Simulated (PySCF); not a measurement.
C4H7NO

```xyz
13

C    -2.0937    0.8441    0.2928
C    -1.0319   -0.1118   -0.2164
O     0.2357    0.3028    0.3241
C     1.2624   -0.3741   -0.0810
N     1.7096   -1.3090   -0.7960
C     2.6971   -0.5131    0.0264
H    -3.0642    0.5509   -0.0964
H    -2.1251    0.8252    1.3790
H    -1.8720    1.8577   -0.0303
H    -1.2322   -1.1395    0.1060
H    -0.9716   -0.0974   -1.3100
H     3.3500    0.1680   -0.5042
H     3.1315   -1.0033    0.8882
```

Geometry: GFN2-xTB.

Theory: PySCF, PBE0/pcSseg-1, SCF density, gas phase, non-relativistic.

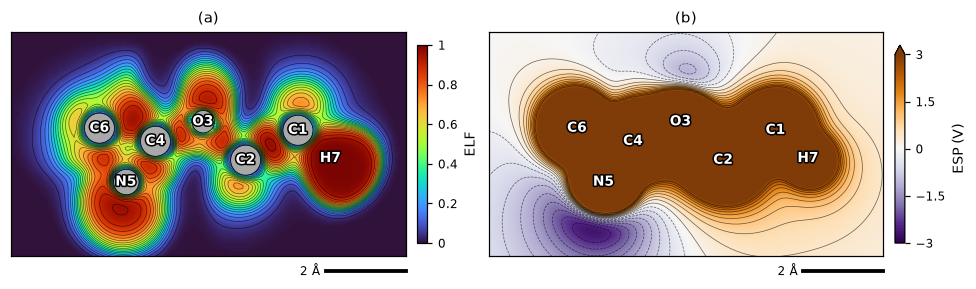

Figure 1. (a) ELF; (b) molecular electrostatic potential on the plane of atoms C4, N5 and C6. Grey discs cover the atomic cores in the ELF map.

### What does the map show?

Atoms in the plane: C, O, N and H.
C–N (1.26 Å): the ELF peaks at about 0.85 between the atoms: a multiple bond.
C–O (1.29 Å): the ELF peaks at about 0.90 between the atoms: a polar covalent bond.
C–C (1.45 Å): the ELF peaks at about 0.85 between the atoms (a covalent bond).
C–H (1.09 Å): the ELF climbs to about 1 towards the hydrogen, as it does in any bond to H (a covalent bond by its length).
C–O (1.44 Å): the ELF peaks at about 0.90 between the atoms: a polar covalent bond.
The ELF also peaks beside N5 and O3, away from the bonds: lone-pair regions.
In this plane, outside the dense part of the molecule, the potential is most negative (−2.7 V) near N5.

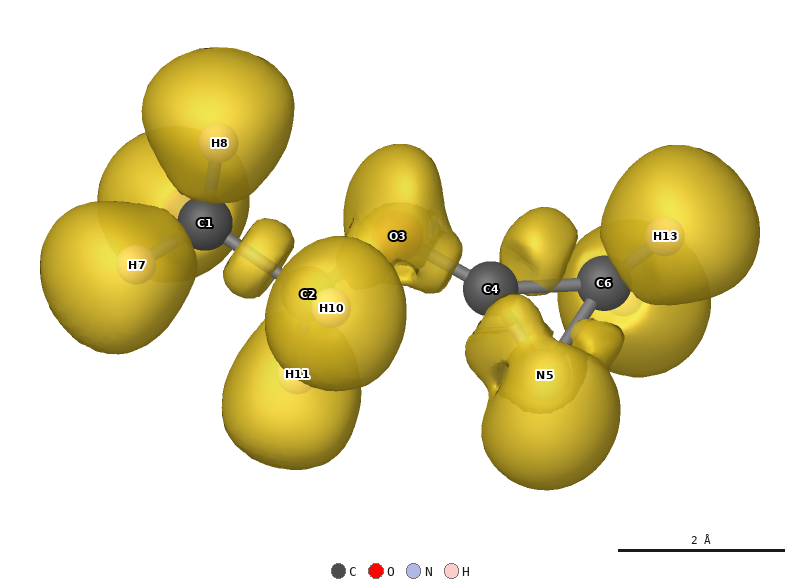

Figure 2. Isosurface of the electron localisation function at 0.75 (yellow), seen at a tilt. Core shells and regions of very low density are left out.

### Describe the localisation domains.

At this value the surface marks out two regions between bonded C–C atoms (shared pairs), seven regions around hydrogen nuclei, one region on N in which the atom's valence shell and bonds are merged and one region on O in which the atom's valence shell and bonds are merged.

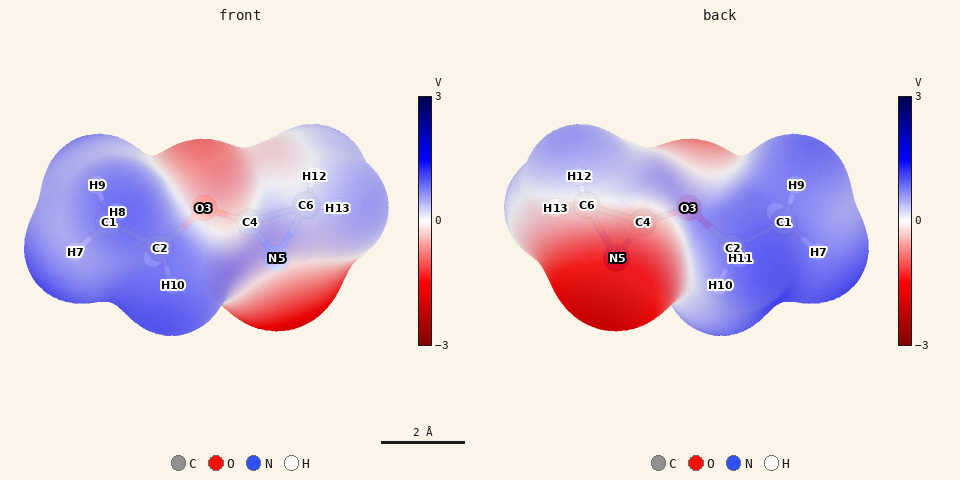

Figure 3. The molecular electrostatic potential painted on the density surface at 0.002 e/bohr³, seen from the front and from behind; the colour scale runs from red (negative) to blue (positive).

### Where is the surface potential most negative and most positive?

The most negative region (about −2.0 V) lies over N5, the most positive (about +1.1 V) over C2 and H7. N5 is a likely acceptor of a hydrogen bond.

### How polar is the molecule by this calculation?

Its dipole moment is 2.71 D.

Time and hardware: the PBE0/pcSseg-1 NMR shielding run behind this (13 atoms in its input) took 16 s of wall time on one thread of Intel Xeon Platinum 8375C, with a peak memory of 0.64 GiB. The host was shared with other jobs.
